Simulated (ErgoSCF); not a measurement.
**SiH3Cl (SiClH3) at 5 levels**

Aim: a comparison of 5 runs (HF/STO-3G, HF/3-21G, HF/def2-SVP, CAM-B3LYP/6-31+G*, PBE0/def2-SVP) of SiH3Cl (SiClH3). 

Program for the calculation: ErgoSCF 3.8.

### Step 1. The structure to begin with

SiH3Cl has 5 atoms, charge 0, and is taken as a singlet. SMILES: `[H][Si]([H])([H])Cl`. Geometry: relaxed at GFN2-xTB.

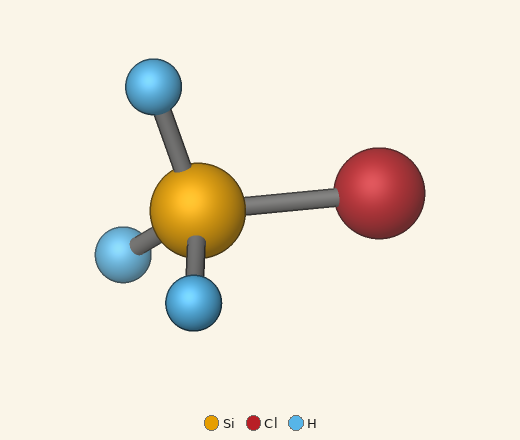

Viewed from a chosen angle; silicon amber, chlorine red, hydrogen blue.

### Step 2. The energy at HF/STO-3G (run 1)

run.inp reads:

```
# ClH3Si, HF
set_nthreads(1)
molecule_inline
Si 0.00054802 0.00366607 -0.24454946
Cl 0.02020117 -0.03938189 3.55387564
H  2.61222511 0.02118383 -1.12421697
H  -1.32422558 2.27466334 -1.07049206
H  -1.30872983 -2.26015024 -1.11463606
EOF
charge = 0
basis = "STO-3G"
scf.max_number_of_iterations = 120
tmpdir = "."
scf.output_mulliken_pop = 1
scf.use_diagonalization = 1
run "HF"
```

The basis set STO-3G is read from a file made from the Basis Set Exchange's data (not shown).

The run is started by

```console
$ ergo run.inp
```

Output:

```text
[...]
INSC SCF_general constructor, number of basis functions: 21
[...]
INSC Energy   1 =       -688.47078204669
[...]
INDE E_LUMO =          0.37527541629
[...]
INSC Energy   9 =       -741.97294127153  ( diff     -0.000000000004434 )
[...]
RESC CONVERGED after   9 iterations.
RESC FINAL ENERGY:       -741.97294127153
[...]
INSC SCF: dipole_moment_x [atomic units] =      -0.00294835
INSC SCF: dipole_moment_y [atomic units] =       0.01361335
INSC SCF: dipole_moment_z [atomic units] =      -1.08636155
[...]
```

Wall time 1 s (1 thread of Arm Neoverse V1, shared host); peak memory 0.26 GiB.

### Step 3. The energy at HF/3-21G (run 2)

molecule.xyz reads:

```xyz
5

Si     0.000290     0.001940    -0.129410
Cl     0.010690    -0.020840     1.880630
H      1.382330     0.011210    -0.594910
H     -0.700750     1.203700    -0.566480
H     -0.692550    -1.196020    -0.589840
```

input.ego reads:

```
set_nthreads("env")
molecule "molecule.xyz"
scf.output_mulliken_pop = 1
scf.use_diagonalization = 1
scf.max_number_of_iterations = 120
tmpdir = "."
basis = "3-21G"
run "HF"
```

The basis set 3-21G is read from a file made from the Basis Set Exchange's data (not shown).

The run is started by

```console
$ ergo input.ego
```

Output:

```text
[...]
INSC SCF_general constructor, number of basis functions: 32
[...]
INSC Energy   1 =       -527.72673902100
[...]
INDE E_LUMO =          0.11617938994
[...]
INSC Energy  16 =       -746.44696855480  ( diff     -0.000000000000114 )
[...]
RESC CONVERGED after  16 iterations.
RESC FINAL ENERGY:       -746.44696855480
[...]
INSC SCF: dipole_moment_x [atomic units] =      -0.00291272
INSC SCF: dipole_moment_y [atomic units] =       0.01327844
INSC SCF: dipole_moment_z [atomic units] =      -1.05850008
[...]
```

Run time: 1.6 s. Hardware: 1 thread of Arm Neoverse V1, shared host; peak memory 0.26 GiB.

Run 3 isn't shown in full; the table further down has it.

### Step 4. A single-point energy at CAM-B3LYP/6-31+G(d) (spherical functions) (run 4)

run.inp reads:

```
set_nthreads(1)
charge = 0
scf.output_mulliken_pop = 1
XC.radint = 1e-11
scf.max_number_of_iterations = 120
basis = "6-31+G*"
spin_polarization = 0
XC.angint = 41
XC.sparse_mode = 0
scf.use_diagonalization = 1
tmpdir = "."
molecule_inline Angstrom
Si       0.000290       0.001940      -0.129410
Cl       0.010690      -0.020840       1.880630
H        1.382330       0.011210      -0.594910
H       -0.700750       1.203700      -0.566480
H       -0.692550      -1.196020      -0.589840
EOF
run "Camb3lyp"
```

The basis set 6-31+G* is read from a file made from the Basis Set Exchange's data (not shown).

The run is started by

```console
$ ergo run.inp
```

Output:

```text
[...]
INSC SCF_general constructor, number of basis functions: 50
[...]
INSC Energy   1 =       -394.44879730158
[...]
INDE E_LUMO =          0.01643498919
[...]
INSC Energy  16 =       -751.50421658647  ( diff     -0.000000000003524 )
[...]
RESC CONVERGED after  16 iterations.
RESC FINAL ENERGY:       -751.50421658647
[...]
INSC SCF: dipole_moment_x [atomic units] =      -0.00134589
INSC SCF: dipole_moment_y [atomic units] =       0.00834778
INSC SCF: dipole_moment_z [atomic units] =      -0.64815354
[...]
```

Wall time 12 s (1 thread of Arm Neoverse V1, shared host); peak memory 0.26 GiB.

### Step 5. A single-point energy at PBE0/def2-SVP (run 5)

molecule.xyz is that of step 3.

job.ego reads:

```
set_nthreads("env")
XC.radint = 1e-11
scf.output_mulliken_pop = 1
charge = 0
XC.sparse_mode = 0
scf.max_number_of_iterations = 120
XC.angint = 41
tmpdir = "."
scf.use_diagonalization = 1
basis = "def2-SVP"
molecule "molecule.xyz"
run "PBE0"
```

The basis set def2-SVP is read from a file made from the Basis Set Exchange's data (not shown).

The run is started by

```console
$ ergo job.ego
```

Output:

```text
[...]
INDF Weighted mixed functional:
[...]
INSC Energy   1 =       -385.11491871543
[...]
INDE E_LUMO =          0.01843077076
[...]
INSC Energy  15 =       -751.01126143779  ( diff     -0.000000000005230 )
[...]
RESC CONVERGED after  15 iterations.
RESC FINAL ENERGY:       -751.01126143779
[...]
INSC SCF: dipole_moment_x [atomic units] =      -0.00062226
INSC SCF: dipole_moment_y [atomic units] =       0.00650212
INSC SCF: dipole_moment_z [atomic units] =      -0.48994717
[...]
```

It took 9 s on 1 thread of Arm Neoverse V1, shared host; peak memory 0.26 GiB.

### Step 6. All runs side by side

| run | level | integration grid | radint | energy (Eh) | dipole moment (D) | wall time |
| --- | --- | --- | --- | --- | --- | --- |
| 1 | HF/STO-3G | – | – | -741.972941 | 2.76 | 1 s |
| 2 | HF/3-21G | – | – | -746.446969 | 2.69 | 1.6 s |
| 3 | HF/def2-SVP | – | – | -749.981160 | 1.43 | 6.3 s |
| 4 | CAM-B3LYP/6-31+G* (spherical functions) | Turbo | 1e-11 | -751.504217 | 1.65 | 12 s |
| 5 | PBE0/def2-SVP | Turbo | 1e-11 | -751.011261 | 1.25 | 9 s |

### Step 7. What came out

| quantity | value |
| --- | --- |
| run 5: total energy | -751.01126 Eh |
| run 5: dipole moment | 1.25 D |

In words: The dipole moment (its size) runs from 1.25 D (PBE0/def2-SVP) to 2.76 D (HF/STO-3G). The two ends differ in method and basis. Totals of different functionals can't be ranked against each other. In run 1 the basis is minimal, so the values are rough. All runs together took 30 s, the longest 12 s.
